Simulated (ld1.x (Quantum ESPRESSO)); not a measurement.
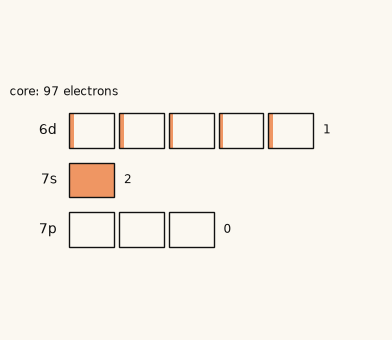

The valence shells of the reference configuration: a box for each of the 2l + 1 orbitals, shaded by the share of the shell that is filled, with the electron count at the right.

## Fm: pseudopotential generation

Fermium (Fm, Z = 100), core [Rn] 5f11, reference valence 6d1 7s2 7p0, valence charge 3. Computed at this level: ultrasoft potential, PBE, scalar-relativistic, made with ld1.x (Quantum ESPRESSO) 7.5.

Results in brief:

- outcome: generated, with a spurious state above the valence levels
- cutoffs needed: 6 Ry or less and 6 Ry or less (the cutoffs, on a coarse ladder, from which the occupation-weighted sum of valence levels, in a spherical-Bessel basis at the reference potential, stays within 10 and 1 mRy of its value at 400 Ry); ghost states and empty shells don't enter this sum
- ghost test: no ghost state below the valence levels in the s, p, d, f channels (spherical-Bessel basis up to 400 Ry, 20 bohr box)
- configuration tests: test run stopped at test 2 of 7 (negative rho)
- lowest eigenvalue of the overlap operator S in a Bessel basis (separate test): 0.47 (s channel)
- density cutoff estimated by the generator: 58 Ry
- largest excitation error among the tests solved: -18 meV (all-electron minus pseudo) for 6d1 7s1 7p0
- clearest signs, in the scattering phases, of states that the all-electron atom lacks: s near 1.9 Ry, p near 2.4 Ry
- range over which the phases arctan(r u′/u) at the test radius agree within 0.05 rad (a looser test near the poles than one of phase shifts): s: up to about 1.8 Ry; p: up to about 1.9 Ry; d: up to about 3.7 Ry
- hardware: 1 CPU thread, shared host
- wall time: 1.5 s

Notes:

The Bessel test looks below the valence levels only. The scattering phases show an s state near 1.9 Ry, 2.2 Ry above the channel's reference energy, that the all-electron atom lacks; it spoils states at that energy. The open f shell is frozen into the core, so the potential fits one valence alone and carries no f magnetism.

Input file:
```
 &input
   title='Fm', zed=100., rel=1, dft='PBE', iswitch=3,
   config='[Rn] 5f11 6d1 7s2 7p0',
   nld=3, rlderiv=4.40, eminld=-2.0, emaxld=5.0, deld=0.02
 /
 &inputp
   pseudotype=3, tm=.true., lloc=-1, rcloc=3.05,
   nlcc=.true., new_core_ps=.true., rcore=2.55,
   which_augfun='PSQ', rmatch_augfun=2.60,
   file_pseudopw='Fm.UPF', file_wfcaegen='ae.wfc', file_wfcncgen='nc.wfc', file_beta='beta', file_chi='chi', file_wfcusgen='us.wfc'
 /
6
7S  1  0   2.00   0.00  2.60  3.45  0.0
7S  1  0   0.00   1.00  2.60  3.45  0.0
7P  2  1   0.00   0.00  3.25  4.05  0.0
7P  2  1   0.00   1.10  3.25  4.05  0.0
6D  3  2   1.00   0.00  2.95  4.00  0.0
6D  3  2   0.00   2.40  2.95  4.00  0.0
 &test
   configts(1)='6d1 7s2 7p0'
 /
```

Input of the test run:
```
 &input
   title='Fm', zed=100., rel=1, dft='PBE', iswitch=2,
   config='[Rn] 5f11 6d1 7s2 7p0'
 /
 &test
   file_pseudo='Fm.UPF', nconf=8,
   configts(1)='6d1 7s2 7p0',
   configts(2)='6d1 7s1 7p0',
   configts(3)='6d1 7s0 7p0',
   configts(4)='6d1 7s1.5 7p0',
   configts(5)='6d2 7s0 7p0',
   configts(6)='6d0 7s2 7p0',
   configts(7)='6d1.5 7s1.5 7p0',
   configts(8)='6d1 7s1 7p1'
 /
```

Command:
```bash
ld1.x < Fm.in > Fm.out
```

Log:
```
     Program LD1 v.7.5
     --------------------------- All-electron run ----------------------------

     Fm
     scalar relativistic calculation

     atomic number is100.00
     dft =PBE   lsd =0 sic =0 latt =0  beta=0.20 tr2=1.0E-14
     Exchange-correlation= PBE
                           (   1   4   3   4   0   0   0)
     mesh =1297 r(mesh) =  98.97129 a.u. xmin = -7.00 dx = 0.01250
     1 Ry =  13.60569312 eV, c = 137.03599908

     n l     nl                  e(Ry)          e(Ha)          e(eV)
     1 0     1S 1( 2.00)    -10510.2656     -5255.1328   -142999.4485
     2 0     2S 1( 2.00)     -2031.1040     -1015.5520    -27634.5773
     2 1     2P 1( 6.00)     -1627.9558      -813.9779    -22149.4677
     3 0     3S 1( 2.00)      -526.3039      -263.1519     -7160.7292
     3 1     3P 1( 6.00)      -416.6643      -208.3321     -5669.0060
     4 0     4S 1( 2.00)      -140.6132       -70.3066     -1913.1395
     4 1     4P 1( 6.00)      -104.9859       -52.4929     -1428.4054
     3 2     3D 1(10.00)      -334.5708      -167.2854     -4552.0673
     5 0     5S 1( 2.00)       -32.5807       -16.2903      -443.2829
     5 1     5P 1( 6.00)       -21.1699       -10.5849      -288.0309
     4 2     4D 1(10.00)       -73.7068       -36.8534     -1002.8320
     6 0     6S 1( 2.00)        -4.7281        -2.3640       -64.3288
     5 2     5D 1(10.00)       -10.4526        -5.2263      -142.2151
     4 3     4F 1(14.00)       -42.0753       -21.0377      -572.4641
     6 1     6P 1( 6.00)        -2.0726        -1.0363       -28.1989
     5 3     5F 1(11.00)        -0.7155        -0.3578        -9.7352
     6 2     6D 1( 1.00)        -0.1178        -0.0589        -1.6026
     7 0     7S 1( 2.00)        -0.3584        -0.1792        -4.8757
     7 1     7P 1( 0.00)        -0.0810        -0.0405        -1.1022

     final scf error:  6.1E-15 reached in  35 iterations

     Etot =  -69466.828883 Ry,  -34733.414442 Ha, -945144.356015 eV

     Ekin =   85380.440176 Ry,   42690.220088 Ha, 1161660.067735 eV
     Encl = -179240.104783 Ry,  -89620.052391 Ha,-2438685.861009 eV
     Eh   =   25494.038130 Ry,   12747.019065 Ha,  346864.059258 eV
     Exc  =   -1101.202406 Ry,    -550.601203 Ha,  -14982.621999 eV

     normalization and overlap integrals

     s(1S/1S) =  1.000000  <r> =   0.0120  <r2> =    0.0002  r(max) =   0.0069
     s(2S/2S) =  1.000000  <r> =   0.0502  <r2> =    0.0030  r(max) =   0.0421
     s(2P/2P) =  1.000000  <r> =   0.0481  <r2> =    0.0028  r(max) =   0.0372
     s(3S/3S) =  1.000000  <r> =   0.1299  <r2> =    0.0194  r(max) =   0.1203
     s(3P/3P) =  1.000000  <r> =   0.1364  <r2> =    0.0216  r(max) =   0.1249
     s(4S/4S) =  1.000000  <r> =   0.2790  <r2> =    0.0878  r(max) =   0.2678
     s(4P/4P) =  1.000000  <r> =   0.3047  <r2> =    0.1054  r(max) =   0.2886
     s(3D/3D) =  1.000000  <r> =   0.1247  <r2> =    0.0181  r(max) =   0.1023
     s(5S/5S) =  1.000000  <r> =   0.5659  <r2> =    0.3579  r(max) =   0.5392
     s(5P/5P) =  1.000000  <r> =   0.6429  <r2> =    0.4637  r(max) =   0.6110
     s(4D/4D) =  1.000000  <r> =   0.3149  <r2> =    0.1139  r(max) =   0.2922
     s(6S/6S) =  1.000000  <r> =   1.2392  <r2> =    1.7165  r(max) =   1.1273
     s(5D/5D) =  1.000000  <r> =   0.7417  <r2> =    0.6245  r(max) =   0.6753
     s(4F/4F) =  1.000000  <r> =   0.3047  <r2> =    0.1078  r(max) =   0.2484
     s(6P/6P) =  1.000000  <r> =   1.5767  <r2> =    2.8075  r(max) =   1.3769
     s(5F/5F) =  1.000000  <r> =   1.0768  <r2> =    1.4237  r(max) =   0.8145
     s(6D/6D) =  1.000000  <r> =   3.2453  <r2> =   13.2200  r(max) =   2.1594
     s(7S/7S) =  1.000000  <r> =   3.6193  <r2> =   14.9019  r(max) =   3.0263
     s(7P/7P) =  1.000000  <r> =   5.8982  <r2> =   40.4960  r(max) =   4.6872

     ------------------------ End of All-electron run ------------------------

     --------------------- Generating US pseudopotential ---------------------

      Generating local potential from pseudized AE potential:
      Matching radius rcloc =   3.0500

      Local pseudo, rcloc= 3.064 Estimated cut-off energy=     2.60 Ry

      Computing core charge for nlcc:

       r > 2.57 : true rho core
      Core charge pseudized with two Bessel functions
      Integrated core pseudo-charge :  10.01
      Wfc-us  7S rcutus= 3.472  Estimated cut-off energy=     3.86 Ry
      Wfc-us  7S rcutus= 3.472  Estimated cut-off energy=     7.24 Ry
      Wfc-us  7P rcutus= 4.034  Estimated cut-off energy=     4.46 Ry
      Wfc-us  7P rcutus= 4.034  Estimated cut-off energy=     7.16 Ry
      Wfc-us  6D rcutus= 4.034  Estimated cut-off energy=     7.12 Ry
      Wfc-us  6D rcutus= 4.034  Estimated cut-off energy=     9.27 Ry

     Q pseudized with Bessel functions
     Expected ecutrho=      57.8361 due to l1=  2   l2=  2

     ------------------- End of pseudopotential generation -------------------

     --------------------------- All-electron run ----------------------------

     Fm
     scalar relativistic calculation

     atomic number is100.00
     dft =PBE   lsd =0 sic =0 latt =0  beta=0.20 tr2=1.0E-14
     Exchange-correlation= PBE
                           (   1   4   3   4   0   0   0)
     mesh =1297 r(mesh) =  98.97129 a.u. xmin = -7.00 dx = 0.01250
     1 Ry =  13.60569312 eV, c = 137.03599908

     n l     nl                  e(Ry)          e(Ha)          e(eV)
     1 0     1S 1( 2.00)    -10510.2656     -5255.1328   -142999.4485
     2 0     2S 1( 2.00)     -2031.1040     -1015.5520    -27634.5773
     2 1     2P 1( 6.00)     -1627.9558      -813.9779    -22149.4677
     3 0     3S 1( 2.00)      -526.3039      -263.1519     -7160.7292
     3 1     3P 1( 6.00)      -416.6643      -208.3321     -5669.0060
     4 0     4S 1( 2.00)      -140.6132       -70.3066     -1913.1395
     4 1     4P 1( 6.00)      -104.9859       -52.4929     -1428.4054
     3 2     3D 1(10.00)      -334.5708      -167.2854     -4552.0673
     5 0     5S 1( 2.00)       -32.5807       -16.2903      -443.2829
     5 1     5P 1( 6.00)       -21.1699       -10.5849      -288.0309
     4 2     4D 1(10.00)       -73.7068       -36.8534     -1002.8320
     6 0     6S 1( 2.00)        -4.7281        -2.3640       -64.3288
     5 2     5D 1(10.00)       -10.4526        -5.2263      -142.2151
     4 3     4F 1(14.00)       -42.0753       -21.0377      -572.4641
     6 1     6P 1( 6.00)        -2.0726        -1.0363       -28.1989
     5 3     5F 1(11.00)        -0.7155        -0.3578        -9.7352
     6 2     6D 1( 1.00)        -0.1178        -0.0589        -1.6026
     7 0     7S 1( 2.00)        -0.3584        -0.1792        -4.8757
     7 1     7P 1( 0.00)        -0.0810        -0.0405        -1.1022

     final scf error:  6.1E-15 reached in  35 iterations

     Etot =  -69466.828883 Ry,  -34733.414442 Ha, -945144.356015 eV

     Ekin =   85380.440176 Ry,   42690.220088 Ha, 1161660.067735 eV
     Encl = -179240.104783 Ry,  -89620.052391 Ha,-2438685.861009 eV
     Eh   =   25494.038130 Ry,   12747.019065 Ha,  346864.059258 eV
     Exc  =   -1101.202406 Ry,    -550.601203 Ha,  -14982.621999 eV

     normalization and overlap integrals

     s(1S/1S) =  1.000000  <r> =   0.0120  <r2> =    0.0002  r(max) =   0.0069
     s(2S/2S) =  1.000000  <r> =   0.0502  <r2> =    0.0030  r(max) =   0.0421
     s(2P/2P) =  1.000000  <r> =   0.0481  <r2> =    0.0028  r(max) =   0.0372
     s(3S/3S) =  1.000000  <r> =   0.1299  <r2> =    0.0194  r(max) =   0.1203
     s(3P/3P) =  1.000000  <r> =   0.1364  <r2> =    0.0216  r(max) =   0.1249
     s(4S/4S) =  1.000000  <r> =   0.2790  <r2> =    0.0878  r(max) =   0.2678
     s(4P/4P) =  1.000000  <r> =   0.3047  <r2> =    0.1054  r(max) =   0.2886
     s(3D/3D) =  1.000000  <r> =   0.1247  <r2> =    0.0181  r(max) =   0.1023
     s(5S/5S) =  1.000000  <r> =   0.5659  <r2> =    0.3579  r(max) =   0.5392
     s(5P/5P) =  1.000000  <r> =   0.6429  <r2> =    0.4637  r(max) =   0.6110
     s(4D/4D) =  1.000000  <r> =   0.3149  <r2> =    0.1139  r(max) =   0.2922
     s(6S/6S) =  1.000000  <r> =   1.2392  <r2> =    1.7165  r(max) =   1.1273
     s(5D/5D) =  1.000000  <r> =   0.7417  <r2> =    0.6245  r(max) =   0.6753
     s(4F/4F) =  1.000000  <r> =   0.3047  <r2> =    0.1078  r(max) =   0.2484
     s(6P/6P) =  1.000000  <r> =   1.5767  <r2> =    2.8075  r(max) =   1.3769
     s(5F/5F) =  1.000000  <r> =   1.0768  <r2> =    1.4237  r(max) =   0.8145
     s(6D/6D) =  1.000000  <r> =   3.2453  <r2> =   13.2200  r(max) =   2.1594
     s(7S/7S) =  1.000000  <r> =   3.6193  <r2> =   14.9019  r(max) =   3.0263
     s(7P/7P) =  1.000000  <r> =   5.8982  <r2> =   40.4960  r(max) =   4.6872

     ------------------------ End of All-electron run ------------------------

     Computing logarithmic derivative in   4.37584
     Computing logarithmic derivative in   4.37584
     Computing the partial wave expansion
     R is outside the sphere for l=    0 j= 0.00
     R is outside the sphere for l=    0 j= 0.00
     R is outside the sphere for l=    1 j= 0.00
     R is outside the sphere for l=    1 j= 0.00
     R is outside the sphere for l=    2 j= 0.00
     R is outside the sphere for l=    2 j= 0.00

     ---------------------- Testing the pseudopotential ----------------------

     Fm
     scalar relativistic calculation

     atomic number is100.00   valence charge is  3.00
     dft =PBE   lsd =0 sic =0 latt =0  beta=0.20 tr2=1.0E-14
     mesh =1297 r(mesh) =  98.97129 xmin = -7.00 dx = 0.01250

     n l     nl             e AE (Ry)        e PS (Ry)    De AE-PS (Ry)
     3 2     6D   1( 1.00)       -0.11779       -0.11779        0.00000
     1 0     7S   1( 2.00)       -0.35836       -0.35836        0.00000
     2 1     7P   1( 0.00)       -0.08101       -0.08101        0.00000

     eps = 3.6E-17  iter =  3

     Etot =  -69466.828883 Ry,  -34733.414442 Ha, -945144.356015 eV
     Etotps =   -13.368752 Ry,      -6.684376 Ha,    -181.891141 eV

     Ekin =       1.101137 Ry,       0.550568 Ha,      14.981726 eV
     Encl =      -5.869608 Ry,      -2.934804 Ha,     -79.860086 eV
     Ehrt =       2.329025 Ry,       1.164512 Ha,      31.687997 eV
     Ecxc =     -11.886883 Ry,      -5.943441 Ha,    -161.729280 eV
     (Ecc =     -10.374166 Ry,      -5.187083 Ha,    -141.147720 eV)
     Epseu=       0.957577 Ry,       0.478789 Ha,      13.028503 eV

     ---------------------- End of pseudopotential test ----------------------
```

Output of the test run (extracts):
```
     ---------------------- Testing the pseudopotential ----------------------

     Fm
     scalar relativistic calculation

     atomic number is100.00   valence charge is  3.00
     dft =PBE   lsd =0 sic =0 latt =0  beta=0.20 tr2=1.0E-14
     mesh =1297 r(mesh) =  98.97129 xmin = -7.00 dx = 0.01250

     n l     nl             e AE (Ry)        e PS (Ry)    De AE-PS (Ry)
     3 2     6D   1( 1.00)       -0.11779       -0.11779        0.00000
     1 0     7S   1( 2.00)       -0.35836       -0.35836        0.00000
     2 1     7P   1( 0.00)       -0.08101       -0.08101        0.00000

     eps = 3.6E-17  iter =  3

     Etot =  -69466.828883 Ry,  -34733.414442 Ha, -945144.356010 eV
     Etotps =   -13.368752 Ry,      -6.684376 Ha,    -181.891141 eV

     Ekin =       1.101137 Ry,       0.550568 Ha,      14.981726 eV
     Encl =      -5.869608 Ry,      -2.934804 Ha,     -79.860086 eV
     Ehrt =       2.329025 Ry,       1.164512 Ha,      31.687997 eV
     Ecxc =     -11.886883 Ry,      -5.943441 Ha,    -161.729280 eV
     (Ecc =     -10.374166 Ry,      -5.187083 Ha,    -141.147720 eV)
     Epseu=       0.957577 Ry,       0.478789 Ha,      13.028503 eV

     ---------------------- End of pseudopotential test ----------------------

     ---------------------- Testing the pseudopotential ----------------------

     Fm
     scalar relativistic calculation

     atomic number is100.00   valence charge is  3.00
     dft =PBE   lsd =0 sic =0 latt =0  beta=0.20 tr2=1.0E-14
     mesh =1297 r(mesh) =  98.97129 xmin = -7.00 dx = 0.01250

     n l     nl             e AE (Ry)        e PS (Ry)    De AE-PS (Ry)
     3 2     6D   1( 1.00)       -0.55765       -0.56153        0.00387
     1 0     7S   1( 1.00)       -0.77059       -0.77328        0.00270
     2 1     7P   1( 0.00)       -0.41158       -0.41292        0.00135

     eps = 8.6E-16  iter = 10

     Etot =  -69466.270051 Ry,  -34733.135026 Ha, -945136.752717 eV
     Etotps =   -12.808595 Ry,      -6.404297 Ha,    -174.269809 eV
     dEtot_ae =       0.558832 Ry
     dEtot_ps =       0.560158 Ry,   Delta E=      -0.001326 Ry

     Ekin =       0.999607 Ry,       0.499803 Ha,      13.600341 eV
     Encl =      -4.344912 Ry,      -2.172456 Ha,     -59.115545 eV
     Ehrt =       1.179604 Ry,       0.589802 Ha,      16.049332 eV
     Ecxc =     -11.545572 Ry,      -5.772786 Ha,    -157.085505 eV
     (Ecc =     -10.374166 Ry,      -5.187083 Ha,    -141.147720 eV)
     Epseu=       0.902679 Ry,       0.451339 Ha,      12.281567 eV

     ---------------------- End of pseudopotential test ----------------------
```

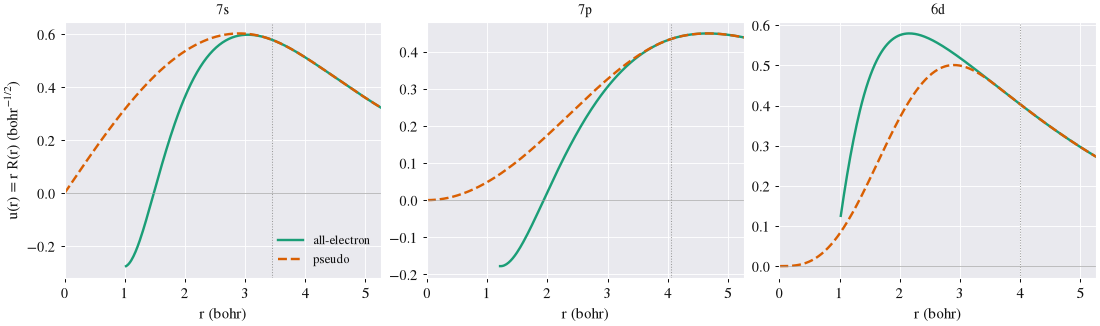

Partial waves u(r) = r R(r), all-electron (solid) and pseudo (dashed). Dotted lines mark the matching radii. The innermost oscillations of some all-electron curves aren't drawn. Pseudo-waves: 7s has no node; 7p has no node; 6d has no node.

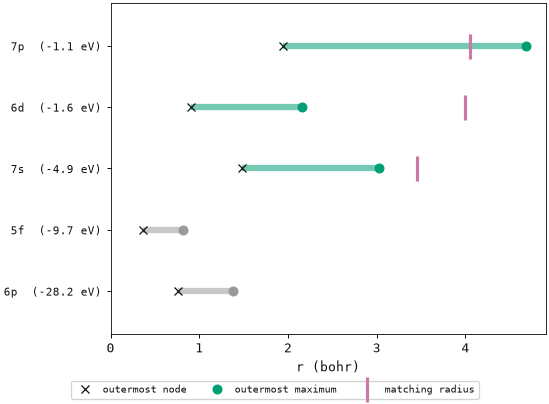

Outer shells of the all-electron reference atom: each bar runs from the outermost node (or the nucleus) to the outermost maximum of u(r); the tick is the radius chosen for the pseudo-wave. Shells without a tick have no pseudo-wave of their own. Levels, nodes and maxima are from ld1.x, scalar-relativistic.

- Radii against the shells: 7s: 3.45 bohr, outside the maximum; 6d: 4.00 bohr, outside the maximum; 7p: 4.05 bohr, between node and maximum.

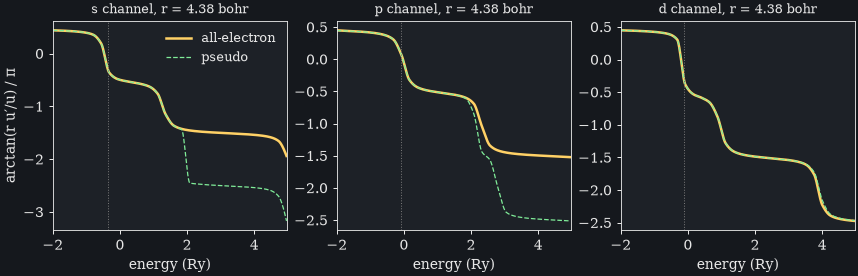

Unwrapped phase arctan(r u′/u) in units of π against energy, all-electron (solid) and pseudo (dashed); the pseudo phase is matched to the all-electron one at the reference energy. Here u = r R(r). A near-vertical step is a level narrower than the spacing of the points behind the curves. The dotted line marks the reference energy of the channel.

- Range over which the phases agree within 0.05 rad: s: up to about 1.8 Ry; p: up to about 1.9 Ry; d: up to about 3.7 Ry.
- Ghost states: Going away from the reference energies, the phases part by more than π/2 in: s at about 2.0 Ry (above its reference energy, pseudo phase lower); p at about 2.8 Ry (above its reference energy, pseudo phase lower). Such a step is either a state that only one of the two atoms has or an ordinary level shifted in energy. The separate test gives: no ghost state below the valence levels in the s, p, d, f channels.
